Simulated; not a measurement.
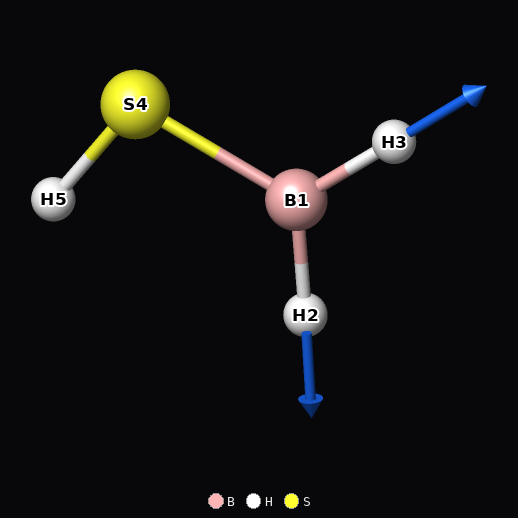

The arrows show one normal mode. Harmonic vibrations computed with RKS PBE0-D4/def2-TZVP at a stationary point of the same level.

Question: Describe the motion.

Answer: Mostly in-phase stretching of 2 B–H bonds.

Question: Estimate its harmonic wavenumber.

Answer: 2612 cm⁻¹; it is mode 7 of 9 counted from the lowest.

Cost: the PBE0-D4/def2-TZVP vibrational analysis behind this (5 atoms in its input) needed 9.5 s on 4 threads of Arm Neoverse V1. The host was shared, and the program was a development build.
